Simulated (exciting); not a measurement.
**SnO: density, localisation and related maps**

```
Sn O
1.0
     3.13193    0.00000    0.00000
     0.00000    3.13193    0.00000
     0.00000    0.00000    3.13193
Sn O
1 1
Direct
  0.00000 0.00000 0.00000
  0.50000 0.50000 0.50000
```

Space group Pm-3m; a generated structure, not necessarily the stable one.

Level of theory: Kohn-Sham DFT of a periodic cell, PBEsol with TS, spin-orbit coupling, all-electron LAPW+lo, shipped species files in exciting.

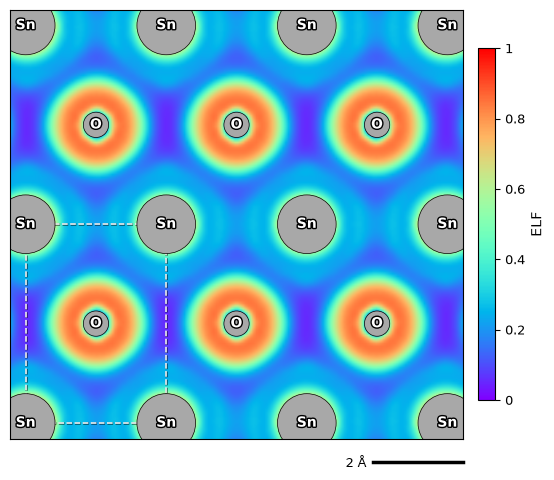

Figure 1. ELF on the (011̄) plane of the conventional cell. Grey discs cover the atomic cores.

Describe what can be read from this map.

Answer.
- The plane passes through Sn and O nuclei.
- Sn–O (2.71 Å): the ELF is about 0.15 at the midpoint: no localised pair shows between them.

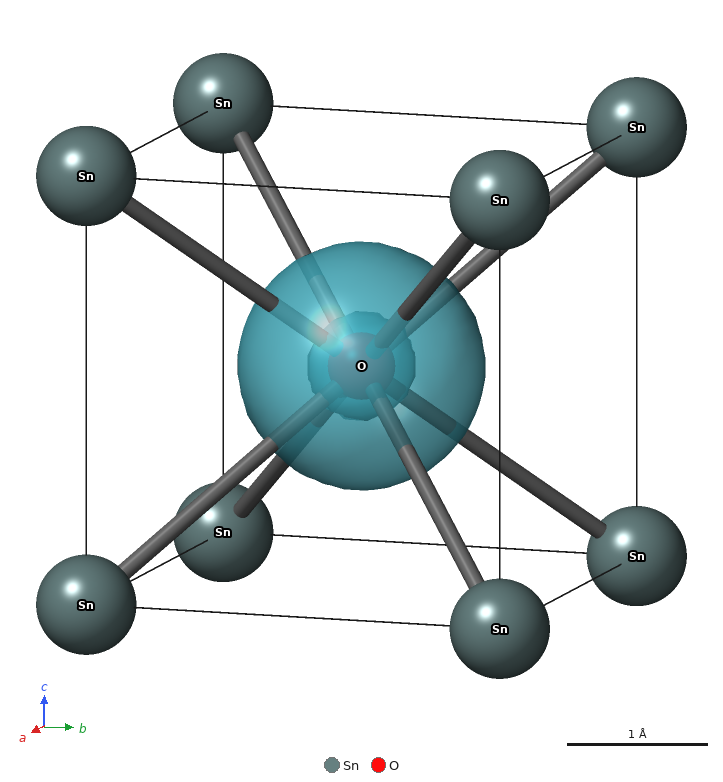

Figure 2. Isosurface of the electron localisation function at 0.65 (cyan), seen slightly off an axis. Only the valence region is drawn (cores and ρ < 0.01 e/Å³ removed). Sticks mark near contacts.

Where are the electrons localised?

Answer. The ELF exceeds this value in one region wrapped around O (its valence shell), counted in one cell of 2 atoms. Regions shared between cells count once.

Does the calculation make it a metal, or give it a gap?

Answer. It is gapped, with a Kohn–Sham gap of 1.0 eV on the k-point mesh (the band edges may lie off the mesh, which would make the gap smaller).

Run time: the exciting run behind this (2 atoms in its input) took 2.5 min of wall time on one thread of AMD EPYC 7R13 (Zen 3). The host was shared with other jobs.
